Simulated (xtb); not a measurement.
**Geometry relaxation of Si2H6SO (part 4 of 4)**

Si2H6SO; GFN2-xTB (xtb 6.7.1). 

Geometry of the input (Å):
```
Si 0.3934  1.6908  0.3798
O  -0.3940  0.3498  -0.0521
Si -0.9554  -1.1189  -0.2252
S  0.6827  -2.4407  0.2526
H  0.2489  2.6176  -0.8745
H  1.6844  1.2673  0.5255
H  -0.2452  2.2135  1.5506
H  -1.9785  -1.3259  0.7394
H  -1.3532  -1.2732  -1.6828
H  1.5853  -1.8375  -0.3945
```

Trajectory as extended XYZ, continued
```
10
Properties=species:S:1:pos:R:3 step=9 energy=-380.13682
Si    0.3889    1.7235    0.3278
O    -0.4038    0.3791   -0.1309
Si   -0.9572   -1.1288   -0.2413
S     0.6232   -2.5053    0.2261
H     0.2492    2.6164   -0.8175
H     1.7797    1.3457    0.5778
H    -0.2749    2.2073    1.5345
H    -1.9733   -1.3576    0.7684
H    -1.3507   -1.2928   -1.6312
H     1.5875   -1.8445   -0.3949
10
Properties=species:S:1:pos:R:3 step=10 energy=-380.13700
Si    0.3878    1.7238    0.3278
O    -0.3963    0.3789   -0.1439
Si   -0.9557   -1.1277   -0.2414
S     0.6228   -2.5065    0.2264
H     0.2511    2.6219   -0.8139
H     1.7784    1.3466    0.5829
H    -0.2835    2.2003    1.5330
H    -1.9678   -1.3482    0.7740
H    -1.3565   -1.2973   -1.6286
H     1.5883   -1.8489   -0.3973
10
Properties=species:S:1:pos:R:3 step=11 energy=-380.13729
Si    0.3870    1.7234    0.3277
O    -0.3836    0.3779   -0.1658
Si   -0.9538   -1.1264   -0.2412
S     0.6230   -2.5057    0.2293
H     0.2551    2.6298   -0.8080
H     1.7766    1.3488    0.5920
H    -0.2970    2.1875    1.5304
H    -1.9603   -1.3337    0.7824
H    -1.3657   -1.3051   -1.6240
H     1.5872   -1.8537   -0.4040
10
Properties=species:S:1:pos:R:3 step=12 energy=-380.13751
Si    0.3867    1.7223    0.3274
O    -0.3694    0.3770   -0.1910
Si   -0.9516   -1.1248   -0.2407
S     0.6238   -2.5032    0.2343
H     0.2604    2.6382   -0.8012
H     1.7747    1.3526    0.6040
H    -0.3128    2.1717    1.5268
H    -1.9517   -1.3171    0.7919
H    -1.3755   -1.3144   -1.6183
H     1.5841   -1.8593   -0.4142
10
Properties=species:S:1:pos:R:3 step=13 energy=-380.13760
Si    0.3869    1.7212    0.3273
O    -0.3660    0.3769   -0.1982
Si   -0.9510   -1.1239   -0.2403
S     0.6251   -2.5002    0.2374
H     0.2632    2.6394   -0.7994
H     1.7738    1.3541    0.6093
H    -0.3180    2.1660    1.5249
H    -1.9492   -1.3118    0.7946
H    -1.3779   -1.3177   -1.6161
H     1.5817   -1.8611   -0.4206
10
Properties=species:S:1:pos:R:3 step=14 energy=-380.13769
Si    0.3869    1.7201    0.3271
O    -0.3651    0.3778   -0.2040
Si   -0.9502   -1.1229   -0.2395
S     0.6265   -2.4971    0.2401
H     0.2674    2.6395   -0.7987
H     1.7729    1.3569    0.6160
H    -0.3232    2.1615    1.5230
H    -1.9465   -1.3080    0.7978
H    -1.3791   -1.3207   -1.6140
H     1.5790   -1.8643   -0.4289
10
Properties=species:S:1:pos:R:3 step=15 energy=-380.13773
Si    0.3868    1.7197    0.3273
O    -0.3666    0.3790   -0.2053
Si   -0.9498   -1.1222   -0.2389
S     0.6280   -2.4948    0.2416
H     0.2704    2.6389   -0.7990
H     1.7720    1.3569    0.6202
H    -0.3258    2.1616    1.5217
H    -1.9453   -1.3074    0.7992
H    -1.3790   -1.3219   -1.6129
H     1.5780   -1.8669   -0.4351
10
Properties=species:S:1:pos:R:3 step=16 energy=-380.13780
Si    0.3859    1.7195    0.3281
O    -0.3699    0.3817   -0.2079
Si   -0.9489   -1.1210   -0.2376
S     0.6309   -2.4907    0.2442
H     0.2769    2.6382   -0.7995
H     1.7693    1.3553    0.6278
H    -0.3307    2.1634    1.5196
H    -1.9428   -1.3068    0.8022
H    -1.3787   -1.3244   -1.6110
H     1.5767   -1.8723   -0.4471
10
Properties=species:S:1:pos:R:3 step=17 energy=-380.13790
Si    0.3844    1.7197    0.3296
O    -0.3771    0.3865   -0.2092
Si   -0.9478   -1.1194   -0.2353
S     0.6364   -2.4834    0.2486
H     0.2873    2.6369   -0.8005
H     1.7641    1.3490    0.6389
H    -0.3371    2.1701    1.5159
H    -1.9395   -1.3084    0.8059
H    -1.3769   -1.3276   -1.6082
H     1.5749   -1.8805   -0.4668
10
Properties=species:S:1:pos:R:3 step=18 energy=-380.13796
Si    0.3828    1.7206    0.3311
O    -0.3835    0.3905   -0.2095
Si   -0.9469   -1.1184   -0.2335
S     0.6411   -2.4779    0.2512
H     0.2965    2.6357   -0.8016
H     1.7590    1.3420    0.6470
H    -0.3418    2.1772    1.5131
H    -1.9368   -1.3109    0.8089
H    -1.3752   -1.3298   -1.6061
H     1.5735   -1.8860   -0.4818
10
Properties=species:S:1:pos:R:3 step=19 energy=-380.13800
Si    0.3823    1.7212    0.3319
O    -0.3874    0.3921   -0.2077
Si   -0.9469   -1.1185   -0.2325
S     0.6439   -2.4753    0.2514
H     0.3011    2.6347   -0.8024
H     1.7562    1.3361    0.6503
H    -0.3430    2.1831    1.5112
H    -1.9360   -1.3140    0.8097
H    -1.3742   -1.3301   -1.6053
H     1.5726   -1.8863   -0.4877
10
Properties=species:S:1:pos:R:3 step=20 energy=-380.13801
Si    0.3821    1.7212    0.3321
O    -0.3882    0.3924   -0.2081
Si   -0.9470   -1.1187   -0.2321
S     0.6454   -2.4735    0.2515
H     0.3046    2.6340   -0.8029
H     1.7548    1.3334    0.6529
H    -0.3445    2.1845    1.5100
H    -1.9353   -1.3150    0.8108
H    -1.3749   -1.3309   -1.6046
H     1.5716   -1.8846   -0.4909
```

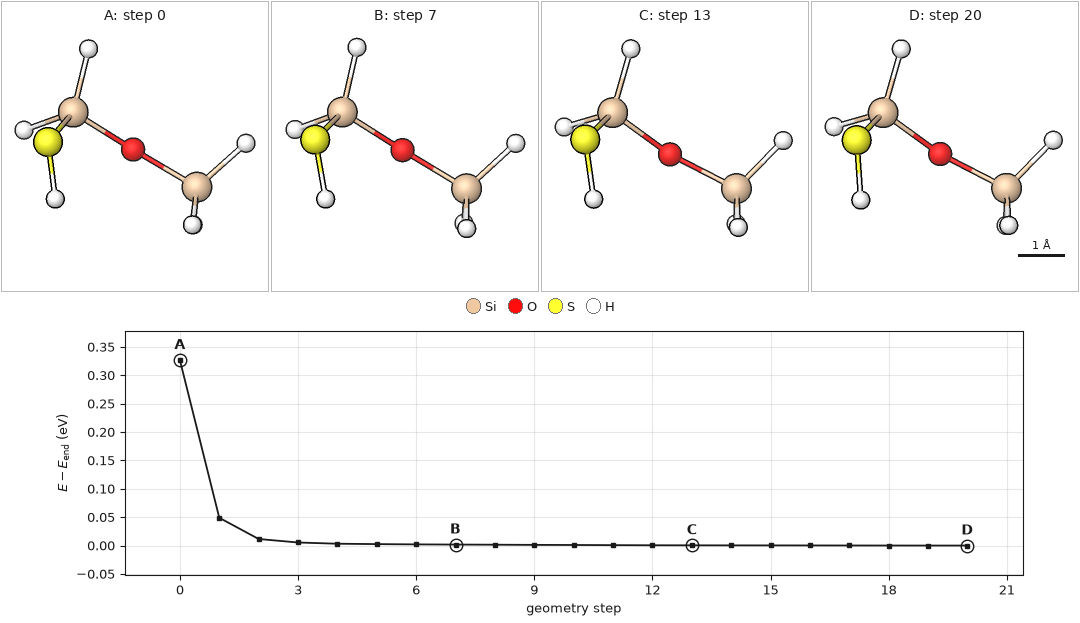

*Frames of the relaxation (ball-and-stick view, seen at a tilt) above the curves, on which the letters mark them (steps are counted from 0).*

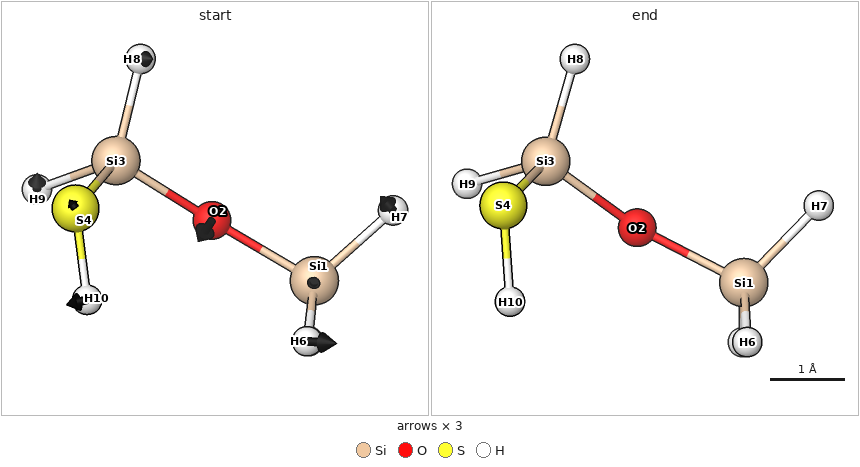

*Before (left) and after (right) the relaxation, at one scale (ball-and-stick view, seen at a tilt). The black arrows give the displacements, magnified 3 times.*

After 20 geometry steps the energy has fallen by 0.327 eV. The largest moves after the best rigid fit, 0.16 Å, are those of O2 and H6. Largest moves by element: O 0.16 Å, H 0.16 Å, Si 0.06 Å, S 0.05 Å. Among the contacts that change: Si1–H5 1.566 → 1.459 Å, Si1–H6 1.367 → 1.462 Å, Si3–H9 1.519 → 1.453 Å, S4–H10 1.264 → 1.325 Å. Among the angles that change: Si1–O2–Si3 166.9° → 159.1°, H6–Si1–H7 116.6° → 112.0°, O2–Si1–H6 103.4° → 107.5°. (Atoms are counted from 1 in the order of the input.)

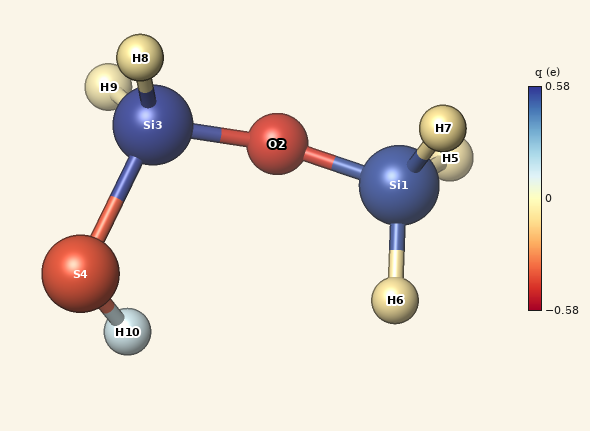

*Mulliken charges, as the colour of each atom (ball-and-stick view, seen at a tilt; atoms are numbered from 1 in the order of the input).*

By element: Si +0.52 to +0.55, O −0.45, S −0.40 and H −0.09 to +0.16 e.

Key numbers

- outcome: converged
- electrons treated: 26
- total energy: −13.969814 hartree
- dispersion energy: −0.006971 hartree
- basis functions: 40
- HOMO: −10.28 eV
- LUMO: −5.74 eV
- dipole moment: 2.83 D
- hardware: 1 thread of Intel Xeon @ 2.70GHz, 189 GiB of memory available, shared host
- peak memory: 0.071 GiB

Remarks

Settings noted for this run: method = gfn2-xtb; task = optimise; x = {"model_hessian": "lindh"}; opt_level = tight; partner = base.

Timing: the xtb run behind this (10 atoms in its input) needed 0.31 s on one thread of Intel Xeon at 2.7 GHz. Command: `xtb geom.xyz -I input.inp --gfn 2 --opt tight --parallel 1 | tee out.txt`. The machine was shared with other jobs.
